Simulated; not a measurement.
Si₂NH₇: several calculations on one system

**1. Relaxation**

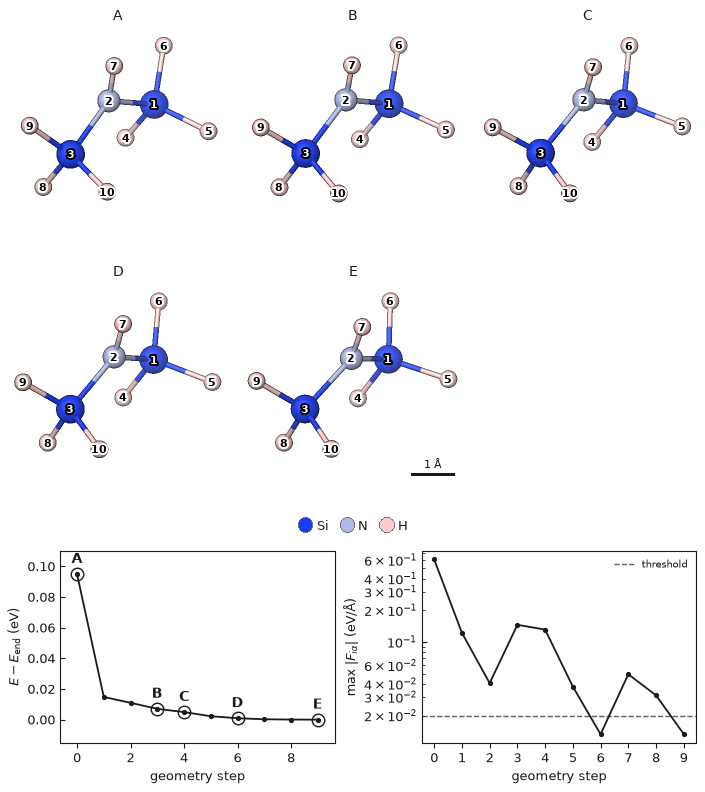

Frames of a relaxation of Si$_{2}$NH$_{7}$, marked on the history of the run. The picture is a ball-and-stick view, seen from a free direction.

The run was meant to prepare an end point of a later path (hydrogen shift) calculation, from a guessed geometry; whether the relaxed structure still is that end point isn't judged here.

The calculation used RKS PBE0-D4/6-31G* in the program.

Input file:
```yaml
crystal:
  periodic: [false, false, false]
  atoms:
    - { symbol: Si, position_ang: [-1.01847, 0.76201, -0.92235] }
    - { symbol: "N", position_ang: [-0.12786, 0.32686, 0.49793] }
    - { symbol: Si, position_ang: [1.03134, -0.94059, 0.72171] }
    - { symbol: H, position_ang: [-1.56208, -0.47348, -1.47935] }
    - { symbol: H, position_ang: [-0.17179, 1.42766, -1.92107] }
    - { symbol: H, position_ang: [-2.06498, 1.67698, -0.46556] }
    - { symbol: H, position_ang: [-0.07534, 1.05776, 1.18946] }
    - { symbol: H, position_ang: [0.45864, -2.14938, 0.13605] }
    - { symbol: H, position_ang: [1.2166, -1.05343, 2.16857] }
    - { symbol: H, position_ang: [2.31394, -0.63439, 0.07462] }
basis:
  gaussian: { orbitals: "6-31G*" }
hamiltonian:
  xc: pbe0
  dispersion: d4
relax:
  f_tol: 0.02
  max_steps: 50
```

Launched with:
```bash
dft run input.yaml --threads 1 --pin off --max-ram 2048MiB --backend cpu --events-out ev --progress --plain --runs-dir out
```

Describe the path.

Answer. H7 moves most after the best rigid fit: 0.40 Å. Largest moves by element: H 0.40 Å, N 0.24 Å, Si 0.03 Å. Some distances before and after: Si1–H4 1.460 → 1.487 Å, Si1–H5 1.469 → 1.495 Å, N2–H7 1.008 → 1.015 Å, N2–Si3 1.732 → 1.737 Å. Among the angles between lasting bonds that change: N2–Si1–H6 105.6° → 110.1°, H5–Si1–H6 109.9° → 107.0°, H4–Si1–H6 112.5° → 110.1°. After 9 geometry steps the energy has fallen by 0.095 eV. Largest force component: 0.61 eV/Å at the start, 0.013 eV/Å at the end. The forces were under the threshold at step 6 (counted from 0), but the run went on from there. Cost: 29 s on 1 thread of Intel(R) Xeon(R) Processor @ 2.70GHz, on a shared host, peak memory 0.14 GiB. From step 0 to 3: H atoms move most (0.11 Å), energy −0.088 eV. From step 3 to 4: H7 moves most (0.18 Å), energy −0.002 eV. From step 4 to 6: H atoms move most (0.04 Å), energy −0.004 eV. From step 6 to 9: H7 moves most (0.13 Å), energy −0.001 eV.

```
step  E − E(0), eV  largest force component, eV/Å
   0        0.0000                         0.6083
   1       -0.0802                         0.1221
   2       -0.0840                         0.0406
   3       -0.0879                         0.1456
   4       -0.0901                         0.1311
   5       -0.0928                         0.0376
   6       -0.0941                         0.0133
   7       -0.0947                         0.0494
   8       -0.0949                         0.0311
   9       -0.0950                         0.0133
```

**2. Relaxation**

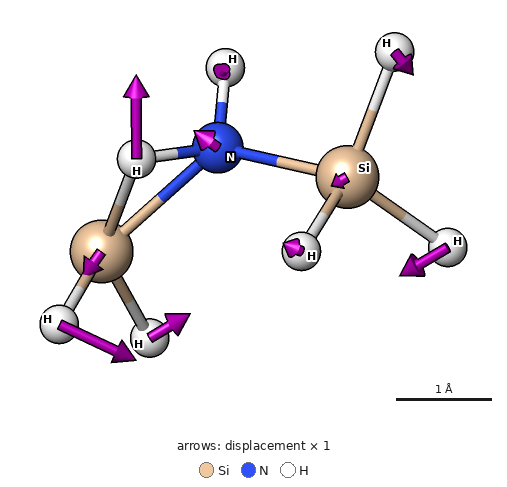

This is a relaxation of Si2NH7. The starting structure is drawn; purple arrows show the displacements, at their true length. The two geometries are superimposed by the best rigid fit.

Style: ball-and-stick. Shown from a free direction.

The run was meant to prepare an end point of a later path (hydrogen shift) calculation, from a guessed geometry; whether the relaxed structure still is that end point isn't judged here.

Computed with RKS PBE0-D4/6-31G* in the program. (no spin polarisation; force threshold 0.02 eV/Å; at most 50 steps)

> Which element moves most?

Hydrogen: up to 0.91 Å, against 0.35 Å for silicon.

> Describe the change and its energy.

The largest moves after the best rigid fit, 0.91 Å, are those of H atoms. Largest moves by element: H 0.91 Å, Si 0.35 Å, N 0.34 Å. Among the contacts that change: H–Si 1.542 → 2.557 Å, N–Si 1.732 → 2.064 Å, H–Si 1.460 → 1.537 Å, N–Si 1.732 → 1.808 Å. Bond angles that change, for instance: Si–N–H 61.8° → 107.2°, N–Si–H 112.0° → 87.9°, N–Si–H 107.0° → 88.5°. After 15 accepted moves (17 points after the start) the energy has fallen by 2.881 eV. The largest force component goes from 5.5 to 0.005 eV/Å. The line search rejected the trial steps at points 10, 16 of the run, counted from 0.

**3. Path**

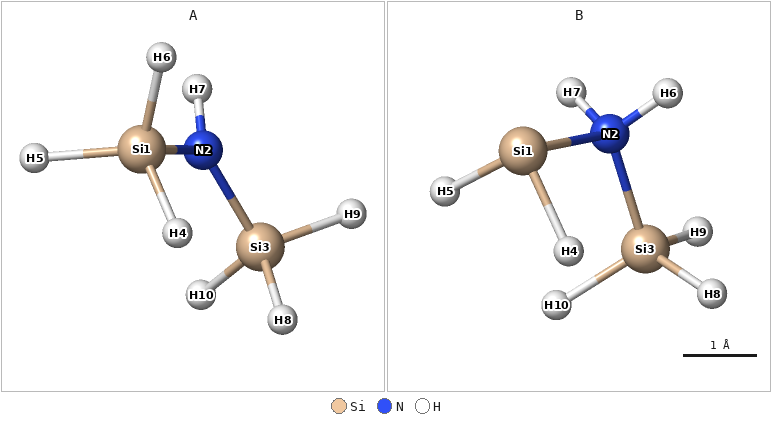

The two relaxed end points of a path for Si2NH7. Style: ball-and-stick. Shown from a free direction.

All numbers below come from an electronic-structure code, RKS PBE0-D4/6-31G*.

Settings: 5 movable images; climbing image; force threshold 0.05 eV/Å; iteration limit 60.

Start:
```xyz
10

Si   -1.0345    0.7660   -0.8926
N     0.0415    0.4749    0.4402
Si    1.0112   -0.9334    0.7483
H    -1.4153   -0.5575   -1.4535
H    -0.4351    1.5857   -1.9893
H    -2.2497    1.4906   -0.4211
H     0.2183    1.2709    1.0441
H     0.4011   -2.0650    0.0011
H     1.0277   -1.2347    2.2088
H     2.4348   -0.7974    0.3141
```

End:
```xyz
10

Si   -1.0520    0.9152   -1.4882
N    -0.5062    0.5982    0.4770
Si    0.6330   -0.7973    0.6348
H    -0.7362   -0.5621   -1.7711
H     0.3941    1.3419   -1.7608
H    -1.3643    0.4575    1.0082
H    -0.1069    1.4763    0.8063
H    -0.1457   -2.0124    0.3167
H     1.1131   -0.8701    2.0482
H     1.7711   -0.5472   -0.2711
```

**What barrier does the band find between them, and by what path?**

The energy climbs by 3.06 eV to image 4 and then falls by 1.47 eV, so the end point sits at +1.59 eV. A hydrogen atom shifts from one atom to another. Breaking: Si1–H6 (1.49 → 1.62 at the top → 2.56 Å). Forming: N2–H6 (2.65 → 1.38 at the top → 1.02 Å). The band is converged. At the top, the vibrational analysis gives one imaginary mode (1554i cm⁻¹), as a transition state must have.

Energies of the converged images:

| image | path (Å) | E (eV) |
| --- | --- | --- |
| 0 | 0.00 | 0.000 |
| 1 | 0.76 | 0.004 |
| 2 | 1.52 | 0.013 |
| 3 | 2.28 | 0.822 |
| 4 | 3.03 | 3.058 |
| 5 | 3.98 | 1.684 |
| 6 | 4.92 | 1.590 |

The geometry at the top of the path:

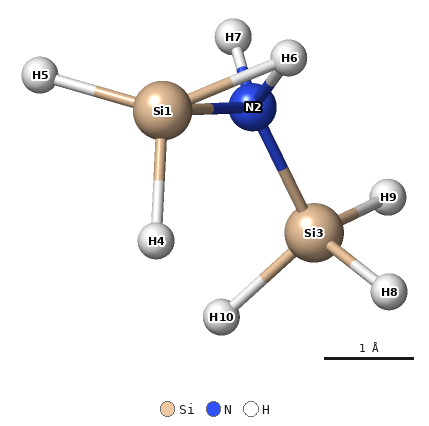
